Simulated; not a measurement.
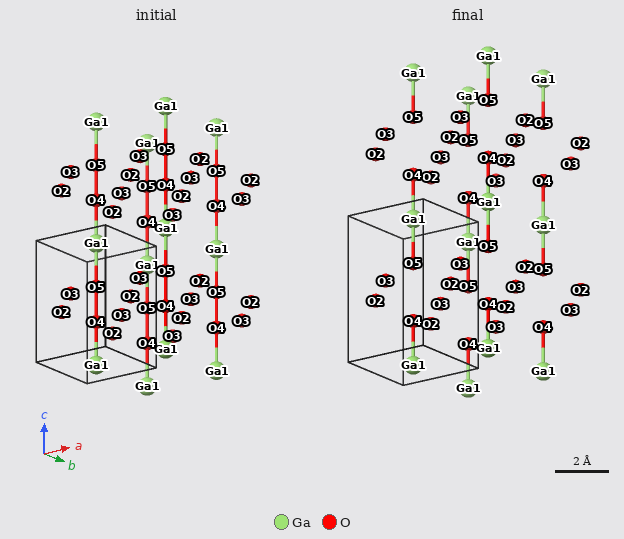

The structure of solid GaO$_{4}$ (a generated structure, set up in P4/mmm) (coarse preliminary run) before (left) and after (right) a relaxation, at one scale.

A ball-and-stick model of the cell of the calculation, repeated 2 × 2 × 2 with one cell outlined, seen from a free direction.

The calculation used DFT PBE, scalar-relativistic, plane waves, PAW. Settings: plane-wave cutoff 420 eV; k-point mesh 6 × 6 × 4; occupations gaussian; smearing width 0.1 eV; no spin polarisation; cell and atoms relaxed; force threshold 0.04 eV/Å; at most 70 steps.

Describe what moved and what it gained.

Answer. The energy falls by 1022 meV per atom in 9 accepted moves (11 points after the start). Largest force component: 3.9 eV/Å at the start, 0.00071 eV/Å at the end. The pressure goes from 61.26 to 0.31 GPa. The SCF was repeated twice at an unchanged geometry on a basis and grid sized afresh for the cell, which shifted the energy by 76.1 meV per atom at most. The largest moves relative to the cell, 0.30 Å, are those of O4 and O5. O5 goes along +c. Ga stays in place. Cell: a = b 3.279 → 3.549 Å (+8.2 %), c 4.874 → 5.865 Å (+20.3 %). Volume +41.0 %. Near-neighbour distances that change, for instance: O4–O5 1.417 → 2.312 Å, O2–O4 1.786 → 2.118 Å, Ga1–O4 1.729 → 1.777 Å. The space group stays P4/mmm (No. 123).

Limits of the set-up: an odd number of electrons was run without spin polarisation, which fails if the electron would localise; layers or molecules are held without a dispersion correction, so their spacing is unreliable.

Cost: the PBE cell relaxation behind this (5 atoms in its input) took 28 s of wall time on one thread of Arm Neoverse V2, with a peak memory of 0.35 GiB. Launch command: `dft run input.yaml --threads 1 --pin off --max-ram 2560MiB --backend cpu --events-out ev --progress --plain --runs-dir out`. The host was shared with other jobs. The program was a development build.
